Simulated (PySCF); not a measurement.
System: C$_{2}$H$_{4}$AlCl (SMILES C=[CH][AlH][Cl]).

The calculation's input:

```
{"job": {"kind": "nmr", "xc": "PBE0", "basis": "pcSseg-1"}, "charge": 0, "multiplicity": 1}
C     -1.382709     0.136895     0.263741
C     -0.348647    -0.676858     0.048341
Al     1.388173     0.210369    -0.263533
Cl     3.175574    -0.664827    -0.623182
H     -2.392790    -0.204512     0.449501
H     -1.244974     1.211293     0.260656
H     -0.536594    -1.751981     0.062275
H      1.351024     1.749034    -0.222364
```

Run with:

```sh
OMP_NUM_THREADS=1 python probes_run.py task.json out
```

Geometry: GFN2-xTB.

Level of theory: PySCF 2.14.0, PBE0/pcSseg-1, SCF density, gas phase, non-relativistic.

**Predict the electron density and electron localisation function between the atoms.**

C–C (1.33 Å): ρ at the midpoint is about 2.3 e/Å³; the ELF peaks at about 0.90 between the atoms; a multiple bond.
C–Al (1.98 Å): the density is about 0.7 e/Å³ at the midpoint; the ELF peaks at about 0.95 between the atoms; a shared but strongly polarised pair.
Al–Cl (2.02 Å): ρ is about 0.84 e/Å³ halfway; the ELF peaks at about 0.85 in the valence shell of Cl, 0.9 Å from its nucleus, and is about 0.80 at the midpoint.
C–H (1.08 Å): ρ at the midpoint is about 2 e/Å³; the ELF climbs to about 1 towards the hydrogen, as it does in any bond to H; a covalent bond by its length.

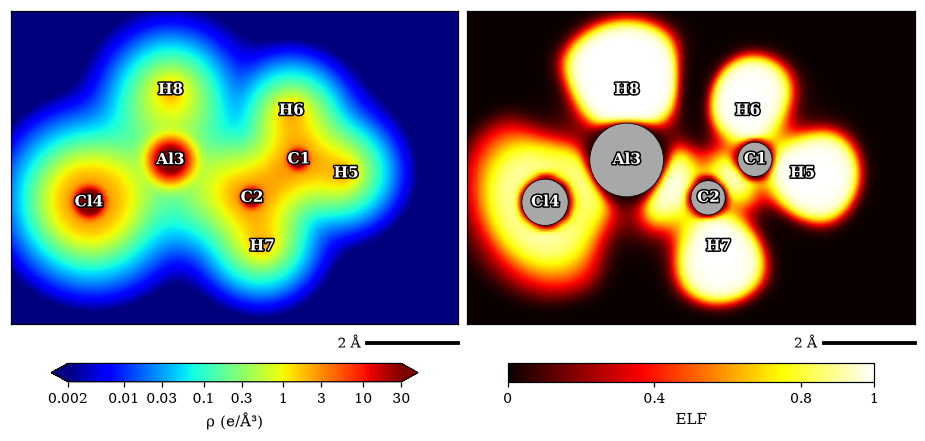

Computed electron density and electron localisation function on the molecular plane, in this order. Grey discs cover the atomic cores in the ELF map. 

Time and hardware: the PBE0/pcSseg-1 NMR shielding run behind this (8 atoms in its input) took 8.9 s of wall time on one thread of Arm Neoverse V1, with a peak memory of 0.43 GiB. The host was shared, so the time is rough.
